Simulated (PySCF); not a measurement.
# Atomic calculation for C⁻

- system: C⁻, configuration 1s2 2s2 2p3, multiplicity 4.
- method: unrestricted revPBE, x2c-TZVPPall plus 1 even-tempered diffuse shell per l, spin-free X2C-1e, Gaussian nucleus (PySCF)

Log (extracts):
```
damping factor = 0
level_shift factor = 0
DIIS = <class 'pyscf.scf.diis.CDIIS'>
diis_start_cycle = 1
diis_space = 10
diis_damp = 0
SCF conv_tol = 1e-09
SCF conv_tol_grad = None
number electrons alpha = 5  beta = 2
XC functionals = PBE_R,PBE
    Y. Zhang and W. Yang.,  Phys. Rev. Lett. 80, 890 (1998)
    J. P. Perdew, K. Burke, and M. Ernzerhof.,  Phys. Rev. Lett. 77, 3865 (1996)
    J. P. Perdew, K. Burke, and M. Ernzerhof.,  Phys. Rev. Lett. 78, 1396 (1997)
cycle= 1 E= -37.9129962436538  delta_E= -0.00278  |g|= 0.0578  |ddm|= 0.322
cycle= 2 E= -37.9006478955796  delta_E= 0.0123  |g|= 0.134  |ddm|= 0.291
cycle= 3 E= -37.9166041337939  delta_E= -0.016  |g|= 0.013  |ddm|= 0.161
cycle= 4 E= -37.9167760180466  delta_E= -0.000172  |g|= 0.000417  |ddm|= 0.0187
cycle= 5 E= -37.9167762104525  delta_E= -1.92e-07  |g|= 7.14e-05  |ddm|= 0.000794
cycle= 6 E= -37.9167762152496  delta_E= -4.8e-09  |g|= 7.42e-06  |ddm|= 0.000113
cycle= 7 E= -37.9167762153042  delta_E= -5.46e-11  |g|= 7.29e-07  |ddm|= 1.21e-05
converged SCF energy = -37.9167762153042  <S^2> = 3.7530415  2S+1 = 4.0015204
```

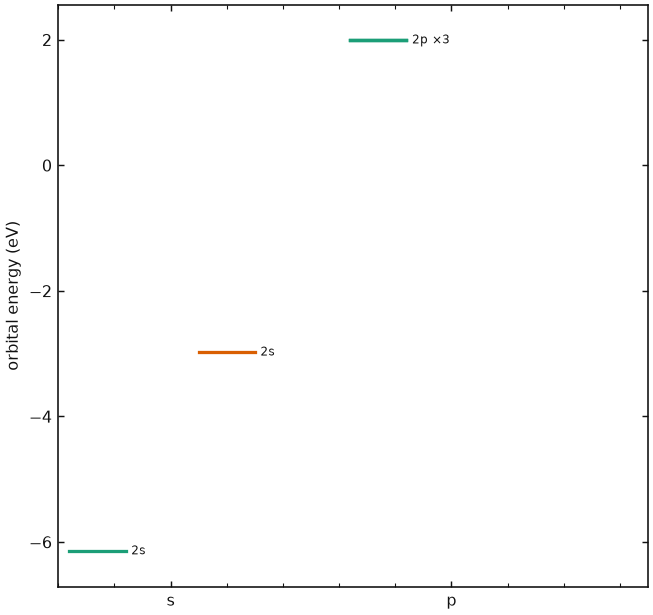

Figure 1. Orbital energies of the mean field, from the top down to −6.15 eV, by angular momentum, α spin at the left of each column and β at the right; ×n counts the orbitals under one label. The highest filled orbital is 2p α at 1.99 eV, the lowest empty one p β at 4.28 eV. A filled level above zero isn't a property of the atom (see the remarks).

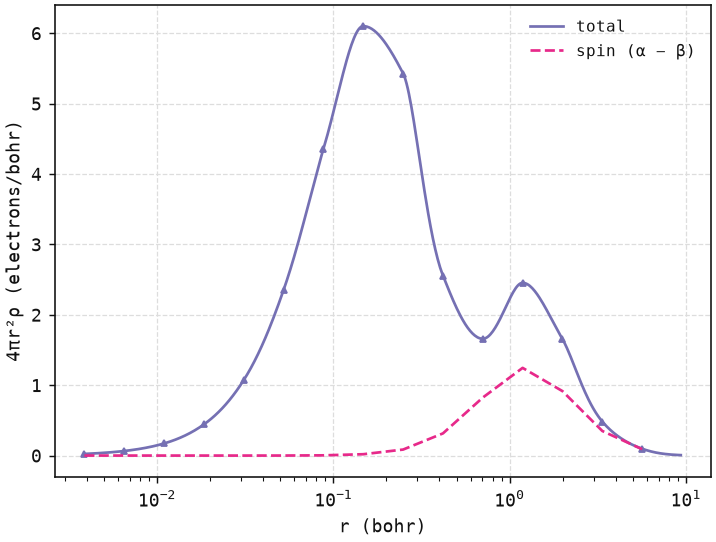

Figure 2. Spherically averaged radial density 4πr²ρ of the mean field and its spin part; markers are the stored points, which are sparse, and the line is a monotone interpolation between them. The largest stored value is 6.10 electrons/bohr at r = 0.15 bohr. Root-mean-square radii of the shells: 1s 0.314, 2s 1.87, 2p 2.77 bohr. That of 2p is set by the basis, since the level lies above zero.

Input:
```python
from pyscf import gto, scf, dft, mp, cc
import basis_set_exchange as bse
mol = gto.M(atom="C 0 0 0", charge=-1, spin=3, symmetry="D2h",
            basis=gto.basis.parse(bse.get_basis("x2c-TZVPPall", elements=["C"], fmt="nwchem", augment_diffuse=1)),
            nucmod="G")
mf = dft.UKS(mol, xc="PBE_R,PBE").sfx2c1e()
mf.irrep_nelec = {'Ag': (2, 2), 'B1u': (1, 0), 'B2u': (1, 0), 'B3u': (1, 0)}
mf.kernel()
```

The script is an equivalent of what the driver set up; the driver started from orbitals of its own, so the log can be shorter than this script's would be, and it computed the properties (radii, ⟨L²⟩, response) afterwards. It held the occupations shell by shell, which the script's counts by irreducible representation don't always enforce.

Key numbers:

- outcome: converged; a filled orbital lies above zero
- total energy: −37.916776 hartree
- ⟨S²⟩: 3.753
- SCF iterations: 7
- hardware: 1 CPU thread, shared host

Remarks:

The highest filled orbital (2p, 1.99 eV) lies above zero. That is common for anions, where the functional's self-interaction leaves the outer electrons unbound; only the finite basis holds them, so such levels depend on it.
